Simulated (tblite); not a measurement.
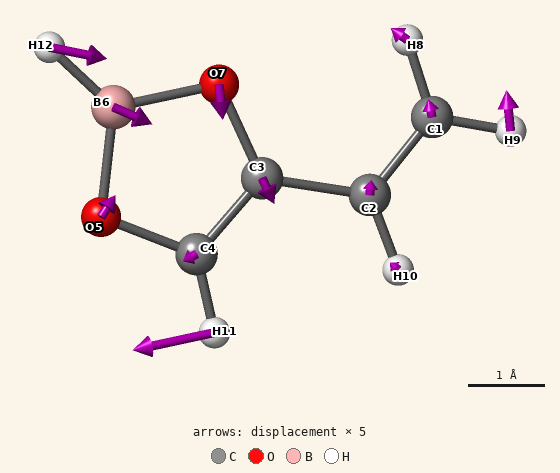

A relaxation of C$_{4}$H$_{5}$BO$_{2}$. The starting structure is drawn; purple arrows show the displacements, magnified 5 times. The two geometries are superimposed by the best rigid fit.

Style: ball-and-stick. Shown at a tilt.

The calculation used tblite, GFN2-xTB geometry optimisation, gas phase. 

Atoms of which element are displaced furthest, and by how much?

Answer. Hydrogen: up to 0.23 Å, against 0.12 Å for boron.

Describe the change and its energy.

Answer. Over 31 geometry steps the energy falls by 11.5 kcal/mol. The atom that moves furthest after the best rigid fit is H11 (0.23 Å). Largest moves by element: H 0.23 Å, B 0.12 Å, O 0.09 Å, C 0.08 Å. Near-neighbour distances that change, for instance: B6–O7 1.467 → 1.365 Å, O5–B6 1.466 → 1.373 Å, C2–C3 1.486 → 1.443 Å, C4–O5 1.396 → 1.355 Å. Bond angles that change, for instance: C2–C3–C4 122.6° → 130.3°, C3–C4–H11 125.1° → 131.6°, O5–C4–H11 124.4° → 118.6°.

Cost: the GFN2-xTB geometry optimisation behind this (12 atoms in its input) took 0.14 s of wall time on one thread of Arm Neoverse V1, with a peak memory of 0.16 GiB. The host was shared with other jobs, which can slow a run.
